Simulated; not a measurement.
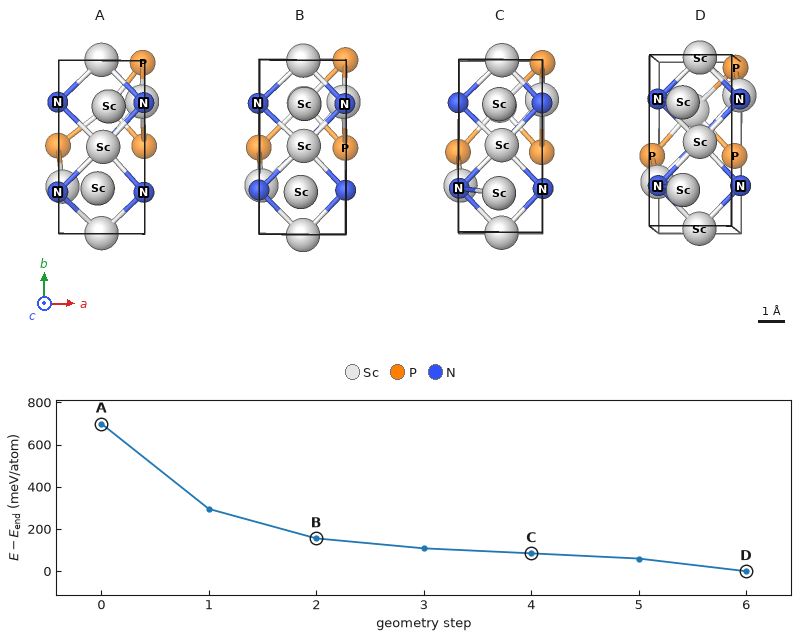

Frames of a relaxation of solid Sc3PN2 (a generated structure, set up in P1) (coarse preliminary run), marked on the history of the run. The picture is a ball-and-stick view of the cell of the calculation, seen along the c axis.

Level of theory: DFT PBE, scalar-relativistic, plane waves, PAW.

Input
```yaml
crystal:
  lattice:
    - [3.319719317, -0.0087077934, -0.0069317189]
    - [-0.0174155869, 6.6855891693, 0.0961151461]
    - [-0.0178227157, 0.1235648001, 8.5003052381]
  atoms:
    - { symbol: Sc, position: [0.4521024598, 0.2615746311, -0.0268154249] }
    - { symbol: Sc, position: [0.5801115049, 0.7349345145, -0.0020833911] }
    - { symbol: Sc, position: [0.0435945044, 0.2707399966, 0.3992025807] }
    - { symbol: Sc, position: [-0.0319523405, 0.7633394086, 0.3747196088] }
    - { symbol: Sc, position: [0.4973344951, 0.0035376919, 0.5556853565] }
    - { symbol: Sc, position: [0.5168082828, 0.5012343513, 0.6255894592] }
    - { symbol: P, position: [-0.0253562624, -0.011898917, 0.0247708876] }
    - { symbol: P, position: [-0.0075989634, 0.5070611957, 0.0191695224] }
    - { symbol: "N", position: [-0.0101953645, 0.2405025248, 0.6372012566] }
    - { symbol: "N", position: [-0.0116513534, 0.7579902994, 0.6252971519] }
    - { symbol: "N", position: [0.5328224036, -0.0076381054, 0.3763041707] }
    - { symbol: "N", position: [0.4639806336, 0.4786224086, 0.3909588215] }
basis:
  ecutwfc: 420
kpoints:
  mp_grid: { grid: [6, 4, 4] }
hamiltonian:
  xc: pbe
scf:
  occupations: { method: gaussian, width: 0.2 }
  lower_state_search: "off"
output:
  forces: true
  stress: true
  eigenvalues: true
relax:
  adjacent_minimum: "off"
  f_tol: 0.025
  max_steps: 60
  cell: { stress_tol: 0.25 }
```

Command:
```bash
dft run input.yaml --threads 1 --pin off --max-ram 2560MiB --backend cpu --events-out ev --progress --plain --runs-dir out
```

Describe the path.

The run was cut off at its time limit before the relaxation converged, so the last structure is only a point on the way. The atom that moves furthest relative to the cell is Sc2 (0.71 Å roughly along [−3 0 −1]). Largest moves by element: Sc 0.71 Å, P 0.51 Å, N 0.36 Å. Cell: a 3.320 → 3.181 Å (−4.2 %), b 6.686 → 6.616 Å (−1.1 %), c 8.501 → 8.526 Å (+0.3 %), α 88.3° → 84.3°, β 90.2° → 95.4°, γ 90.3° → 90.1°. Volume −5.7 %. Near-neighbour distances that change, for instance: Sc2–N10 3.720 → 2.738 Å, Sc1–Sc5 3.995 → 3.041 Å, Sc2–Sc5 4.128 → 3.215 Å, Sc1–N9 3.243 → 2.426 Å. New bonds form: Sc1–N9 (3.24 → 2.43 Å), Sc2–N10 (3.72 → 2.74 Å). Bond angles that change, for instance: Sc1–P7–Sc2 164.0° → 120.9°, Sc1–P7–Sc2 163.2° → 121.3°, P7–Sc1–P8 159.6° → 127.6°. The space group stays P1 (No. 1). After 6 geometry steps the energy has fallen by 700 meV per atom. Largest force component: 23 eV/Å at the start, 1 eV/Å at the end. Pressure: 17.32 GPa at the start and 1.11 GPa at the end. From step 0 to 2: Sc5 moves most (0.39 Å), volume +2.5 %, energy −544 meV per atom. From step 2 to 4: Sc1 moves most (0.31 Å), volume −5.5 %, energy −70.9 meV per atom. From step 4 to 6: Sc2 moves most (0.36 Å), volume −2.7 %, energy −84.8 meV per atom.

| step | E − E(0), meV/atom | largest force component, eV/Å | pressure, GPa | volume, Å³/atom |
| --- | --- | --- | --- | --- |
| 0 | 0.00 | 22.6490 | 17.32 | 15.718 |
| 1 | -404.29 | 10.2356 | 5.85 | 16.029 |
| 2 | -544.12 | 3.7708 | 1.51 | 16.113 |
| 3 | -591.30 | 1.0061 | 0.76 | 15.714 |
| 4 | -615.01 | 0.9281 | 0.87 | 15.233 |
| 5 | -639.69 | 0.9344 | 0.98 | 14.901 |
| 6 | -699.78 | 1.0395 | 1.11 | 14.815 |

The PBE cell relaxation behind this (12 atoms in its input) was stopped at its time limit after 9.2 min of wall time on one thread of Intel Xeon at 2.7 GHz, with a peak memory of 0.71 GiB. The host was shared with other jobs. The program was a development build.
